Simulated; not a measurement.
## Run report: GaSb, single-point calculation

System: GaSb (slab, 4 atoms in the cell).
Method: DFT PBE+D3(BJ), scalar-relativistic, plane waves, PAW, PAW set soft_1, no spin polarisation.

Figures and captions count atoms from 1; the log counts them from 0 in places.

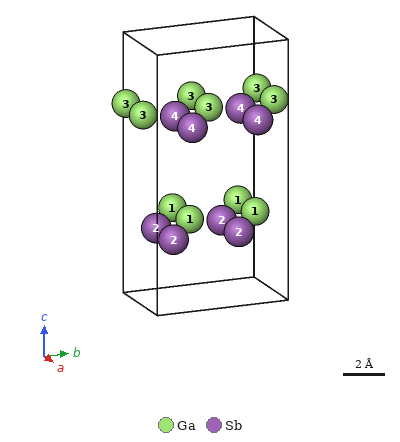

*The input geometry (spheres-only view of the 2 × 2 repeat of the cell, with the vacuum cut short, seen slightly off an axis; atoms are numbered from 1 in the order of the input). An atom can appear more than once, as a periodic image.*

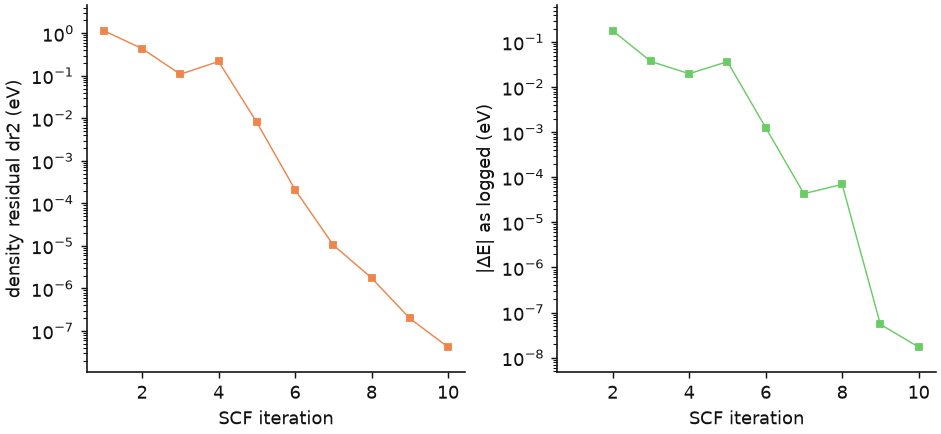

*Convergence of the self-consistent field: density residual dr2 and size of the energy change against the SCF iteration.*

The residual falls almost steadily, with no more than small rises.

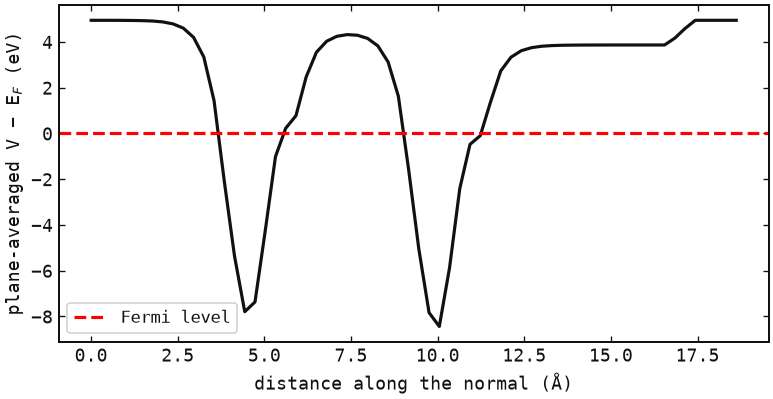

*Plane average of the electrostatic potential energy of an electron across the cell, from the Fermi level.*

The vacuum level lies 3.87 eV above the Fermi level on the upper side and 4.94 eV on the lower.

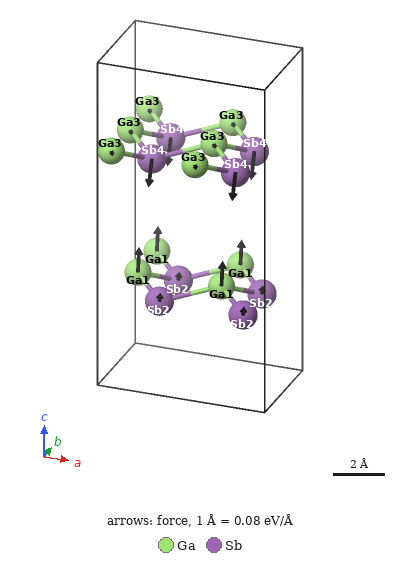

*Forces on the atoms as black arrows (ball-and-stick view of the 2 × 2 repeat of the cell, with the vacuum cut short, seen slightly off an axis; atoms are numbered from 1 in the order of the input).*

The largest act on Sb4 (0.10 eV/Å); Ga1 (0.08 eV/Å); Sb2 (0.03 eV/Å). The geometry is not a stationary point of this energy.

The input and output of the run follow.

### Input file
```yaml
crystal:
  lattice:
    - [4.3491655765, 0.0, 0.0]
    - [-2.1745827882, 3.7664878745, 0.0]
    - [0.0, 0.0, 18.910290391]
  atoms:
    - { symbol: Ga, position: [0.3333333333, 0.6666666667, 0.2752546411] }
    - { symbol: Sb, position: [0.6666666667, 0.3333333333, 0.2379656741] }
    - { symbol: Ga, position: [0.1666666667, 1.0, 0.5610855345] }
    - { symbol: Sb, position: [0.5, 0.6666666667, 0.5237965674] }
basis:
  ecutwfc: 420
kpoints:
  mp_grid: { grid: [6, 6, 1] }
hamiltonian:
  xc: pbe
  pseudopotentials: { kind: paw, paw: { folder: soft_1 } }
  dispersion: d3bj
scf:
  occupations: { method: gaussian, width: 0.05 }
output:
  forces: true
  eigenvalues: true
efield:
  axis: 3
  dipole_correction: true
  ramp_width: 0.04
```

Command:
```bash
dft run input.yaml --threads 1 --pin off --max-ram 3072MiB --backend cpu --events-out ev --progress --plain --runs-dir out
```

### What the program printed
```
Engine: dft, aarch64-unknown-linux-gnu
Pseudopotentials: kind: paw
Pseudopotential: Ga, paw, valence charge 13, recommended cutoff 420 eV (normal), [file]
Pseudopotential: Sb, paw, valence charge 15, recommended cutoff 420 eV (normal), [file]
Functional definition: PBE
  parameter kappa = 0.804
  parameter beta = 0.06672455060314922
  exchange = pbe_x(kappa = kappa, mu = beta*pi^2/3)
  correlation = pbe_c(beta = beta)
Crystal: 4 atoms, lattice volume = 309.771 Å³
Basis set: ecut = 420 eV, 6069 PW (Γ), exchange–correlation on 60×60×256 points (8 copies of the dense FFT grid, shifted against one another)
Bands: 34, of which v1, the nominal top of the filled ones, is band 28 counted from 1 (27 counted from 0)
Symmetry: 1 space group operations
Space group: P1 (ITA 1), of the structure as read, at distance tolerance 6.8e-5 Å
k-points: 20 of 36 (time reversal used)
Non-local potential: Ga, projectors of the file, l = 0: 2, l = 1: 2, l = 2: 3, l = 3: 1
Non-local potential: Sb, projectors of the file, l = 0: 2, l = 1: 2, l = 2: 2, l = 3: 1
PAW form: soft (Blöchl's): semilocal exchange-correlation on the pseudo side does not see the compensation charge
PAW one-centre angular grid: Ga, 590 points (default); XC on 64 Gauss nodes
PAW one-centre angular grid: Sb, 590 points (default); XC on 64 Gauss nodes
Initial density: superposition of atomic densities (neutral atoms: chi_scale 0, normalization atom)
Initial wavefunctions: pseudopotential atomic-orbital guess
Functional: x = pbe(κ = 0.804, μ = 0.2195149727645171), c = pbe(β = 0.06672455060314922)
iter 1 solved again at ethr=2.05e-3 eV; its pass at ethr=3.10e-3 eV (dr2=1.15e0 eV) is discarded
SCF iter   1: F=—  HF=-20535.220818 eV  |F-HF|=—  |Δ(HF+E_count)|=         —  Δρ=1.69e-2  dr2=1.15e0  ethr=2.05e-3  p=-0.000 e·Å  D=-6.21e-7 V/Å  ΔV_dip=0.00 eV  dr2_dipole=8.11e-2  V_vac-E_F(+/−)=5.46/5.46 eV  ⟨swp⟩=1.0  Hψ=3790  notcnv=0
efield: sawtooth ramp at fractional position 0.8795 (placed from the atoms, in the widest stretch of the axis that holds none; the zero of the levels goes with the place), width 0.0400; the density the first Hamiltonian is built on has a dipole p = -0.000 e·Å; the dipole correction subtracts the counter field D = -6.21e-7 V/Å, which shifts the + side's vacuum level by +0.00 eV against the − side's; the planar-averaged density in the ramp window peaks in size at 7.6e-6 e/Å³
preconditioner: auto → Resta (q_TF=auto, 2.052 Å⁻¹)  ε∞=1.9  [insulator: Δε(μ)=0.848 eV  Ē_g=13.019 eV  σ=0.050 eV  W_gap=1.00  n_scr=54 (ndim 8)  ℏωp=12.7 eV  f_vac=0.512  D(μ)=0.00/eV (n_scr^D=0)  ε∞_Penn≈1.9  vacuum switching on, ρ_ref=1.2e-2 e/Å³]
SCF iter   2: F=—  HF=-20535.041533 eV  |F-HF|=—  |Δ(HF+E_count)|=   1.79e-1  Δρ=9.08e-3  dr2=4.36e-1  ethr=2.05e-3  p=0.157 e·Å  D=9.17e-2 V/Å  ΔV_dip=-1.73 eV  dr2_dipole=1.45e-1  V_vac-E_F(+/−)=3.99/5.72 eV  ⟨swp⟩=3.9  Hψ=1799  notcnv=0  defer=29
preconditioner: auto → LDOS  [insulator: Δε(μ)=0.336 eV  Ē_g=13.261 eV  σ=0.050 eV  W_gap=0.52  n_scr=54 (ndim 8)  ℏωp=12.7 eV  f_vac=0.524  D(μ)=1.37/eV (n_scr^D=4)  ε∞_Penn≈1.9  β→1.0]
SCF iter   3: F=—  HF=-20535.004434 eV  |F-HF|=—  |Δ(HF+E_count)|=   3.71e-2  Δρ=3.18e-3  dr2=1.09e-1  ethr=7.79e-4  p=0.095 e·Å  D=5.53e-2 V/Å  ΔV_dip=-1.05 eV  dr2_dipole=4.91e-3  V_vac-E_F(+/−)=4.08/5.12 eV  ⟨swp⟩=3.9  Hψ=1493  notcnv=0  defer=33
SCF iter   4: F=—  HF=-20535.024376 eV  |F-HF|=—  |Δ(HF+E_count)|=   1.99e-2  Δρ=3.10e-3  dr2=2.17e-1  ethr=1.94e-4  p=0.101 e·Å  D=5.92e-2 V/Å  ΔV_dip=-1.12 eV  dr2_dipole=7.40e-4  V_vac-E_F(+/−)=3.64/4.76 eV  ⟨swp⟩=4.0  Hψ=1472  notcnv=0  defer=33
SCF iter   5: F=—  HF=-20534.987624 eV  |F-HF|=—  |Δ(HF+E_count)|=   3.68e-2  Δρ=9.27e-4  dr2=8.08e-3  ethr=1.94e-4  p=0.101 e·Å  D=5.91e-2 V/Å  ΔV_dip=-1.12 eV  dr2_dipole=2.83e-4  V_vac-E_F(+/−)=3.83/4.94 eV  ⟨swp⟩=3.0  Hψ=906  notcnv=0  defer=33
SCF iter   6: F=—  HF=-20534.986357 eV  |F-HF|=—  |Δ(HF+E_count)|=   1.27e-3  Δρ=1.73e-4  dr2=2.10e-4  ethr=1.44e-5  p=0.099 e·Å  D=5.77e-2 V/Å  ΔV_dip=-1.09 eV  dr2_dipole=1.39e-6  V_vac-E_F(+/−)=3.86/4.95 eV  ⟨swp⟩=2.0  Hψ=1192  notcnv=0  defer=33
SCF iter   7: F=—  HF=-20534.986401 eV  |F-HF|=—  |Δ(HF+E_count)|=   4.34e-5  Δρ=5.45e-5  dr2=1.05e-5  ethr=3.75e-7  p=0.099 e·Å  D=5.76e-2 V/Å  ΔV_dip=-1.09 eV  dr2_dipole=1.84e-6  V_vac-E_F(+/−)=3.86/4.95 eV  ⟨swp⟩=2.0  Hψ=1207  notcnv=0  defer=33
SCF iter   8: F=—  HF=-20534.986471 eV  |F-HF|=—  |Δ(HF+E_count)|=   6.97e-5  Δρ=1.75e-5  dr2=1.77e-6  ethr=1.88e-8  p=0.098 e·Å  D=5.74e-2 V/Å  ΔV_dip=-1.09 eV  dr2_dipole=9.64e-7  V_vac-E_F(+/−)=3.86/4.95 eV  ⟨swp⟩=2.0  Hψ=1040  notcnv=0  defer=33
SCF iter   9: F=—  HF=-20534.986471 eV  |F-HF|=—  |Δ(HF+E_count)|=   5.47e-8  Δρ=4.88e-6  dr2=1.98e-7  ethr=3.17e-9  p=0.098 e·Å  D=5.73e-2 V/Å  ΔV_dip=-1.08 eV  dr2_dipole=6.18e-8  V_vac-E_F(+/−)=3.86/4.95 eV  ⟨swp⟩=2.0  Hψ=1002  notcnv=0  defer=33
SCF iter  10: F=-20534.986471 eV  HF=-20534.986471 eV  |F-HF|=5.32e-8  |Δ(HF+E_count)|=   1.72e-8  Δρ=1.82e-6  dr2=4.20e-8  ethr=1.79e-10  p=0.098 e·Å  D=5.72e-2 V/Å  ΔV_dip=-1.08 eV  dr2_dipole=2.42e-8  V_vac-E_F(+/−)=3.86/4.95 eV  ⟨swp⟩=12.9  Hψ=3150  notcnv=0
SCF 1 converged in 10 iterations: F = -20534.986471 eV  dr2 = 4.20e-8
  greatest PAW one-centre occupation: 0.995 electrons in one spin orbital (limit 2), on the Sb atom at site 3 (counted from 0), in its partial waves of l = 2
SCF converged after 10 iterations
Free energy (F): -20534.986471 eV
Harris-Foulkes:  -20534.986471 eV  (|F-HF|=5.32e-8)
Internal energy: -20534.986471 eV  (E = F + TS)
E sigma→0 (E₀):  -20534.986471 eV
Fermi energy:    0.065771 eV
Dipole field:    D = 0.057067 V/Å  (p = 0.097693 e·Å, saw-weighted, corrected)
Work function:   Φ+ = 3.8650 eV   Φ− = 4.9442 eV
Levels:          The Fermi level and band energies are counted from a zero that moves with the ramp; work functions are not
--- Per-component energies (eV) ---
  E_band       = -936.543505
  E_kinetic    = 546.156839
  E_local      = -21960.148709  (includes V_loc(G=0)·N_el)
  E_nonlocal   = 590.310561
  E_hartree    = 10848.053255
  E_xc         = -321.046192
  E_vxc        = -288.723318  (∫ρ·V_xc dr)
  E_paw        = -13066.080002  (= ΣΔE_a)
  E_vpaw       = -1520.330757  (= ΣTr[D̂ρ^β])
  E_aug_tail   = -0.000114  (compensation charges beyond the density's cutoff)
  E_efield     = 0.002788  (sawtooth field / dipole correction)
  E_vefield    = 0.086056  (∫n·V_field dr)
  E_ewald      = 2828.440957
  E_disp       = -0.675853  (pairwise vdW)
  E_smearing   = -0.000000  (= −TS)
  E_closure    = 0.000000  (closes the sum)
  Σ components = -20534.986471   (vs F -20534.986471, Δ=0.00e0)
--- Forces (eV/Å), atoms counted from 1 ---
  atom   1  Ga     0.00409309     0.00101890     0.08287157
  atom   2  Sb     0.00560279    -0.00206722     0.02863531
  atom   3  Ga     0.00557140    -0.00068797    -0.01601197
  atom   4  Sb    -0.01526705     0.00173621    -0.09545506
  max |Σ_I F_I| component: 3.98e-5 eV/Å
--- Band table (eV; the first three rows and the last of 20) ---
  k-point 0: bands = ["-28.7365", "-28.7364", "-28.7020", "-28.6973", "-28.6973", "-28.1567", "-28.1566", "-28.1200", "-28.1160", "-28.1159", "-15.2555", "-15.1993", "-15.1992", "-15.1352", "-15.1349", "-14.6789", "-14.6230", "-14.6230", "-14.5595", "-14.5594", "-10.6284", "-10.0513", "-3.2744", "-2.6129", "-0.6965", "-0.6959", "-0.1200", "-0.1196", "0.2468", "0.8221", "2.1261", "3.2808", "3.5298", "3.5309"]
  k-point 1: bands = ["-28.7367", "-28.7354", "-28.7013", "-28.6977", "-28.6973", "-28.1569", "-28.1556", "-28.1194", "-28.1163", "-28.1160", "-15.2508", "-15.2032", "-15.1995", "-15.1375", "-15.1304", "-14.6743", "-14.6270", "-14.6232", "-14.5618", "-14.5549", "-10.3831", "-9.8059", "-3.6805", "-3.0955", "-2.0545", "-1.4413", "-1.1394", "-0.5633", "1.5146", "2.0870", "2.2783", "3.2238", "3.6925", "4.2341"]
  k-point 2: bands = ["-28.7372", "-28.7334", "-28.7000", "-28.6983", "-28.6972", "-28.1575", "-28.1535", "-28.1180", "-28.1169", "-28.1159", "-15.2412", "-15.2116", "-15.2001", "-15.1425", "-15.1211", "-14.6647", "-14.6353", "-14.6237", "-14.5668", "-14.5456", "-9.7202", "-9.1427", "-5.4118", "-4.8364", "-1.8253", "-1.7773", "-1.2017", "-1.1683", "1.0829", "1.6587", "2.0198", "2.6432", "4.2735", "5.0451"]
  k-point 19: bands = ["-28.7376", "-28.7323", "-28.6993", "-28.6986", "-28.6972", "-28.1576", "-28.1526", "-28.1176", "-28.1169", "-28.1159", "-15.2359", "-15.2163", "-15.2004", "-15.1450", "-15.1164", "-14.6592", "-14.6401", "-14.6241", "-14.5695", "-14.5408", "-9.1817", "-8.6041", "-6.4201", "-5.8451", "-2.0312", "-1.4555", "-1.3057", "-0.7308", "0.5604", "1.1987", "1.6153", "2.2118", "4.8668", "5.3942"]
```

### Key numbers

- outcome: converged
- electrons treated: 56
- free energy: −20534.9865 eV
- work function, top face: 3.87 eV
- work function, bottom face: 4.94 eV
- Fermi energy: 0.066 eV
- gap on the k-point mesh: 0.37 eV
- work function (upper face): 3.87 eV
- largest force (length of the vector): 0.097 eV/Å
- hardware: 1 thread of Arm Neoverse V2, 24 GiB of memory available, shared host
- wall time: 21 s
- peak memory: 0.5 GiB
